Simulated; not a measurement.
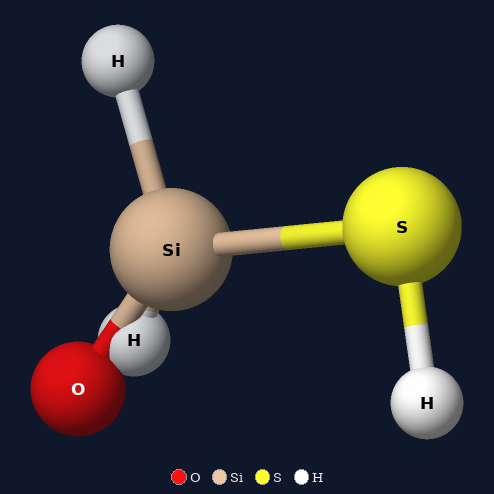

Starting geometry of the run.

Input:

```yaml
crystal:
  periodic: [false, false, false]
  atoms:
    - {symbol: O, position_ang: [-1.453605, -0.713794, -0.272381]}
    - {symbol: Si, position_ang: [-0.274950, 0.068829, -0.493960]}
    - {symbol: S, position_ang: [1.517790, 0.579512, 0.960006]}
    - {symbol: H, position_ang: [-0.864600, -0.587365, -0.388454]}
    - {symbol: H, position_ang: [-0.015461, 0.983652, -1.849456]}
    - {symbol: H, position_ang: [1.090826, -0.330833, 2.044244]}
basis:
  gaussian: {orbitals: def2-SVP}
magnetization: {spin_polarized: true, initial_magnetization: 1}
hamiltonian: {xc: pbe, dispersion: d4}
relax: {f_tol: 0.03, max_steps: 250}
```

It was started with:

```sh
dft run in.yaml --threads 2 --pin off --events-out ev --progress --plain --max-ram 4352MiB
```

Result (its end):

```
718 factors; their error is unknown
mean field -20790.84805240 eV, -764.0495733826 hartree, gradient 2.5e-5 eV, S^2 0.751530; 1 other end points of the search recorded, 0 dependent functions left out
the calculation of the forces begins
reference -20790.84808127 eV, -764.0495744438 hartree; 21, 20 occupied and 44, 45 virtual orbitals, 718 factors
Total energy: -20790.96803773 eV, -764.0539827621 hartree
Atom 0 at    -1.352509    -0.524535    -0.582133 Å, force     0.009550    -0.000166    -0.003359 eV/Å
Atom 1 at     0.232009     0.053466    -0.682712 Å, force    -0.004454    -0.004923     0.003105 eV/Å
Atom 2 at     1.090856     0.861371     1.143064 Å, force     0.001739     0.007025     0.000119 eV/Å
Atom 3 at    -1.471769    -1.298800    -0.002654 Å, force    -0.004789     0.000673     0.001003 eV/Å
Atom 4 at     0.127596     1.254417    -1.585042 Å, force    -0.000770     0.000181     0.003374 eV/Å
Atom 5 at     1.373816    -0.345918     1.709476 Å, force    -0.001277    -0.002790    -0.004242 eV/Å
Dipole moment:     0.009798    -0.424611     0.160331 e Å
```

Run time: the run behind this (6 atoms in its input) took 28 s of wall time on 2 threads of Arm Neoverse V1. The host was shared, and the program was a development build.
